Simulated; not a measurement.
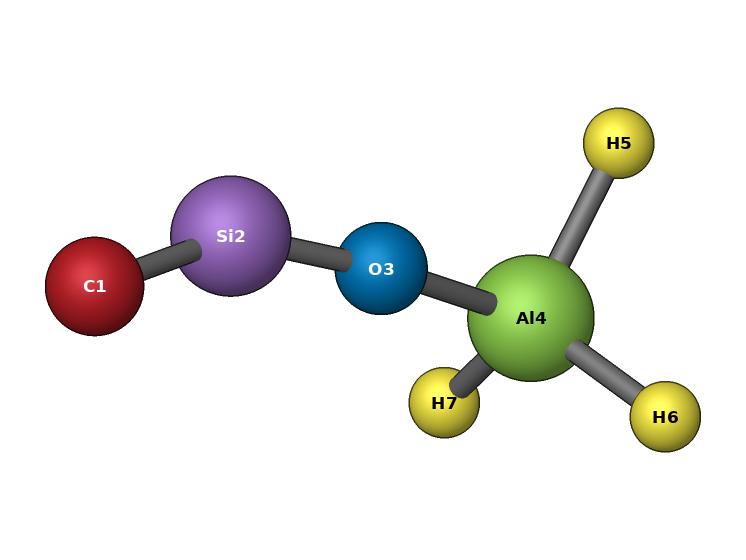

The questions are on Mulliken charges. Computed geometry: PBE-D4/def2-SVP optimisation. No frequency run is at hand to confirm it as a minimum. Level of theory: RKS PBE-D4/def2-SVP.

Which atom carries the highest charge (most positive or least negative)?

Answer. Si2 (0.52 e).

And the lowest?

Answer. O3 (−0.42 e).

List the Mulliken charges.

| atom | value (e) |
| --- | --- |
| C1 | −0.16 |
| Si2 | 0.52 |
| O3 | −0.42 |
| Al4 | 0.45 |
| H5 | −0.11 |
| H6 | −0.11 |
| H7 | −0.16 |

Mulliken values depend strongly on the basis set and can even reverse the polarity of a bond.

The run behind this (7 atoms in its input) took 25 s on 2 threads of Arm Neoverse V2. The host was shared with other jobs. The program was a development build.
